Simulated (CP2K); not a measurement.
**C3H7F (2-fluoropropane) at PBE/DZVP-MOLOPT-SR-GTH (core potential)**

What is the energy change on altering one bond length of C3H7F (2-fluoropropane) at PBE/DZVP-MOLOPT-SR-GTH (core potential)? 

The calculation is run with CP2K 2026.2.

1 further run of the same task is left out (set aside as unsound or not needed).

## 1. The system as given

The species is C3H7F (11 atoms), meant as a singlet with charge 0. SMILES: `CC(C)F`. Geometry: relaxed at PBE0-D4/def2-TZVP.

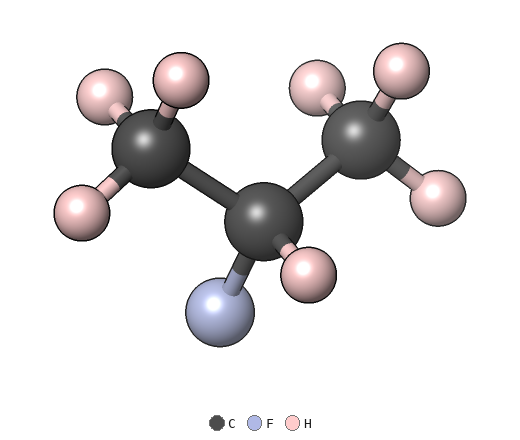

Viewed from a chosen angle; carbon dark grey, fluorine light blue, hydrogen pink.

## 2. The energy at PBE/DZVP-MOLOPT-SR-GTH (core potential)

Contents of calc.inp:

```
&GLOBAL
 PROJECT calc
 RUN_TYPE ENERGY
 PRINT_LEVEL MEDIUM
&END GLOBAL

&FORCE_EVAL
 METHOD Quickstep
 &DFT
  BASIS_SET_FILE_NAME BASIS_MOLOPT
  POTENTIAL_FILE_NAME GTH_POTENTIALS
  CHARGE 0
  MULTIPLICITY 1
  &QS
   METHOD GPW
   EPS_DEFAULT 1.0E-10
  &END QS
  # plane-wave cutoff in Ry
  &MGRID
   CUTOFF 400
   REL_CUTOFF 50
   NGRIDS 4
  &END MGRID
  # isolated system
  &POISSON
   PERIODIC NONE
   POISSON_SOLVER MULTIPOLE
  &END POISSON
  &SCF
   SCF_GUESS ATOMIC
   EPS_SCF 1.0E-06
   MAX_SCF 150
   ADDED_MOS 5
   &DIAGONALIZATION
    ALGORITHM STANDARD
   &END DIAGONALIZATION
   &MIXING
    METHOD DIRECT_P_MIXING
    ALPHA 0.4
   &END MIXING
  &END SCF
  &XC
   &XC_FUNCTIONAL PBE
   &END XC_FUNCTIONAL
  &END XC
  # extra output
  &PRINT
   &MOMENTS
    PERIODIC F
    REFERENCE COM
    MAX_MOMENT 1
   &END MOMENTS
   &MO ON
    ENERGIES T
    OCCUPATION_NUMBERS T
    NDIGITS 6
    &EACH
     QS_SCF 0
    &END EACH
    ADD_LAST NUMERIC
   &END MO
   &HIRSHFELD OFF
   &END HIRSHFELD
  &END PRINT
 &END DFT
 # atoms, cell and kinds
 &SUBSYS
  &CELL
   ABC [angstrom] 10 10.6 10.1
   PERIODIC NONE
  &END CELL
  &COORD
   C      4.694550     6.321400     4.200100
   C      4.449450     4.969700     4.821800
   C      5.555450     4.510100     5.737800
   F      4.314950     4.033900     3.794700
   H      3.887150     6.579700     3.513100
   H      4.748450     7.090400     4.974100
   H      5.636750     6.320200     3.647100
   H      3.492450     4.969100     5.356800
   H      6.507550     4.487600     5.202500
   H      5.346350     3.509600     6.119700
   H      5.651850     5.190700     6.586900
  &END COORD
  &KIND C
   BASIS_SET DZVP-MOLOPT-SR-GTH-q4
   POTENTIAL GTH-PBE-q4
  &END KIND
  &KIND F
   BASIS_SET DZVP-MOLOPT-SR-GTH-q7
   POTENTIAL GTH-PBE-q7
  &END KIND
  &KIND H
   BASIS_SET DZVP-MOLOPT-SR-GTH-q1
   POTENTIAL GTH-PBE-q1
  &END KIND
 &END SUBSYS
&END FORCE_EVAL
```

On the command line:

```bash
$ OMP_NUM_THREADS=1 cp2k.psmp -i calc.inp -o calc.out
```

Standard output:

```text
CP2K| version string:                                       CP2K version 2026.2
[...]
 GLOBAL| Method name                                                        CP2K
[...]
 GLOBAL| Run type                                                         ENERGY
[...]
 DFT| Spin restricted Kohn-Sham (RKS) calculation                            RKS
 DFT| Multiplicity                                                             1
[...]
 DFT| Charge                                                                   0
[...]
 FUNCTIONAL| PBE:
 QS| Method:                                                                 GPW
[...]
 QS| Density cutoff [a.u.]:                                                200.0
[...]
 QS| Relative density cutoff [a.u.]:                                        25.0
[...]
                             - Atoms:                                         11
[...]
                             - Spherical basis functions:                     87
[...]
 Number of electrons:                                                         26
[...]
     1 P_Mix/Diag. 0.40E+00    1.3     0.93420379       -44.4225707030 -4.44E+01
[...]
    12 DIIS/Diag.  0.12E-05    1.4     0.00000034       -45.4840155662 -1.92E-11
  *** SCF run converged in    12 steps ***
[...]
  Overlap energy of the core charge distribution:               0.00000207212166
  Self energy of the core charge distribution:               -114.19077421474421
  Core Hamiltonian energy:                                     34.30482818446725
  Hartree energy:                                              46.86116300782572
  Exchange-correlation energy:                                -12.45923461584959
  Total energy:                                               -45.48401556617917
[...]
                     Mulliken Population Analysis
 #  Atom  Element  Kind  Atomic population                           Net charge
       1     C        1          4.267395                             -0.267395
       2     C        1          3.893385                              0.106615
       3     C        1          4.267482                             -0.267482
       4     F        2          7.193981                             -0.193981
       5     H        3          0.911066                              0.088934
       6     H        3          0.911852                              0.088148
       7     H        3          0.912729                              0.087271
       8     H        3          0.906566                              0.093434
       9     H        3          0.912631                              0.087369
      10     H        3          0.911097                              0.088903
      11     H        3          0.911814                              0.088186
 # Total charge                             26.000000                  0.000000
[...]
  Dipole moment [Debye]
    X=  0.3157373E+00 Y=  0.1272457E+01 Z=  0.1320852E+01  Total=      1.8610444
 ENERGY| Total FORCE_EVAL ( QS ) energy [hartree]            -45.484015566179174
[...]
```

Wall time 18 s (1 thread of Arm Neoverse V1, shared host); peak memory 0.82 GiB.

## 3. The distorted shape at the same level

Contents of molecule.inp:

```
&FORCE_EVAL
    METHOD QS
    &DFT
        BASIS_SET_FILE_NAME BASIS_MOLOPT
        POTENTIAL_FILE_NAME GTH_POTENTIALS
        CHARGE 0
        MULTIPLICITY 1
        ! Quickstep
        &QS
            METHOD GPW
            EPS_DEFAULT 1.0E-10
        &END QS
        ! plane-wave cutoff in Ry
        &MGRID
            CUTOFF 400
            REL_CUTOFF 50
            NGRIDS 4
        &END MGRID
        &POISSON
            PERIODIC NONE
            POISSON_SOLVER MULTIPOLE
        &END POISSON
        ! self-consistent field
        &SCF
            SCF_GUESS ATOMIC
            EPS_SCF 1.0E-06
            MAX_SCF 40
            &OT ON
                MINIMIZER DIIS
                PRECONDITIONER FULL_ALL
            &END OT
            &OUTER_SCF
                EPS_SCF 1.0E-06
                MAX_SCF 5
            &END OUTER_SCF
        &END SCF
        ! functional
        &XC
            &XC_FUNCTIONAL PBE
            &END XC_FUNCTIONAL
        &END XC
        &PRINT
            &MOMENTS
                PERIODIC F
                REFERENCE COM
                MAX_MOMENT 1
            &END MOMENTS
            &MO_CUBES
                NLUMO 5
                NHOMO -1
                WRITE_CUBE F
            &END MO_CUBES
            &HIRSHFELD OFF
            &END HIRSHFELD
        &END PRINT
    &END DFT
    &SUBSYS
        ! vacuum box
        &CELL
            ABC [angstrom] 10 10.6 10.1
            PERIODIC NONE
        &END CELL
        &COORD
            C     -0.375854     1.045280    -0.620036
            C     -0.620954    -0.306420     0.001664
            C      0.485046    -0.766020     0.917664
            F     -0.755454    -1.242220    -1.025436
            H     -1.183254     1.303580    -1.307036
            H     -0.321954     1.814280     0.153964
            H      0.707700     1.043900    -1.256000
            H     -1.577954    -0.307020     0.536664
            H      1.437146    -0.788520     0.382364
            H      0.275946    -1.766520     1.299564
            H      0.581446    -0.085420     1.766764
        &END COORD
        &TOPOLOGY
            &CENTER_COORDINATES
            &END CENTER_COORDINATES
        &END TOPOLOGY
        &KIND C
            BASIS_SET DZVP-MOLOPT-SR-GTH-q4
            POTENTIAL GTH-PBE-q4
        &END KIND
        &KIND F
            BASIS_SET DZVP-MOLOPT-SR-GTH-q7
            POTENTIAL GTH-PBE-q7
        &END KIND
        &KIND H
            BASIS_SET DZVP-MOLOPT-SR-GTH-q1
            POTENTIAL GTH-PBE-q1
        &END KIND
    &END SUBSYS
&END FORCE_EVAL

&GLOBAL
    PROJECT_NAME molecule
    RUN_TYPE ENERGY
    PRINT_LEVEL MEDIUM
&END GLOBAL
```

On the command line:

```bash
$ OMP_NUM_THREADS=1 cp2k.psmp -i molecule.inp > molecule.out 2>&1
```

Standard output:

```text
CP2K| version string:                                       CP2K version 2026.2
[...]
 GLOBAL| Method name                                                        CP2K
[...]
 GLOBAL| Run type                                                         ENERGY
[...]
 DFT| Spin restricted Kohn-Sham (RKS) calculation                            RKS
 DFT| Multiplicity                                                             1
[...]
 DFT| Charge                                                                   0
[...]
 FUNCTIONAL| PBE:
 QS| Method:                                                                 GPW
[...]
 QS| Density cutoff [a.u.]:                                                200.0
[...]
 QS| Relative density cutoff [a.u.]:                                        25.0
[...]
                             - Atoms:                                         11
[...]
                             - Spherical basis functions:                     87
[...]
 Number of electrons:                                                         26
[...]
     1 OT DIIS     0.15E+00    1.4     0.19368072       -42.1395196278 -4.21E+01
[...]
    29 OT DIIS     0.15E+00    1.4     0.00000081       -45.4723577270 -9.50E-11
  *** SCF run converged in    29 steps ***
[...]
  Overlap energy of the core charge distribution:               0.00000178211560
  Self energy of the core charge distribution:               -114.19077421474421
  Core Hamiltonian energy:                                     34.17429148043815
  Hartree energy:                                              46.95826963909646
  Exchange-correlation energy:                                -12.41414641390487
  Total energy:                                               -45.47235772699886
[...]
                     Mulliken Population Analysis
 #  Atom  Element  Kind  Atomic population                           Net charge
       1     C        1          4.298953                             -0.298953
       2     C        1          3.901256                              0.098744
       3     C        1          4.267287                             -0.267287
       4     F        2          7.195258                             -0.195258
       5     H        3          0.913561                              0.086439
       6     H        3          0.914769                              0.085231
       7     H        3          0.865605                              0.134395
       8     H        3          0.906128                              0.093872
       9     H        3          0.913844                              0.086156
      10     H        3          0.911307                              0.088693
      11     H        3          0.912032                              0.087968
 # Total charge                             26.000000                 -0.000000
[...]
  Dipole moment [Debye]
    X=  0.3214305E+00 Y=  0.1246696E+01 Z=  0.1322639E+01  Total=      1.8457904
[...]
 HOMO - LUMO gap [eV] :    9.536825
 ENERGY| Total FORCE_EVAL ( QS ) energy [hartree]            -45.472357726998858
[...]
```

Run time: 44 s. Hardware: 1 thread of Arm Neoverse V1, shared host; peak memory 0.82 GiB.

## 4. Outcome

Level: PBE/DZVP-MOLOPT-SR-GTH (core potential).

| quantity | value |
| --- | --- |
| first shape: total energy | -45.48402 Eh |
| first shape: dipole moment | 1.86 D |
| first shape: HOMO energy | -7.44 eV |
| first shape: LUMO energy | 2.26 eV |
| first shape: HOMO–LUMO gap | 9.70 eV |
| distorted shape: total energy | -45.47236 Eh |
| distorted shape: dipole moment | 1.85 D |
| distorted shape: HOMO energy | -7.42 eV |
| distorted shape: LUMO energy | 2.12 eV |
| distorted shape: HOMO–LUMO gap | 9.54 eV |
| energy change with the C1–H7 bond stretched from 1.092 to 1.256 Å | 0.317 eV |

What this shows: With the C1–H7 bond stretched from 1.092 to 1.256 Å the energy rises by 0.32 eV (7.3 kcal/mol). The first shape isn't relaxed at this level, so the change isn't measured from a minimum.
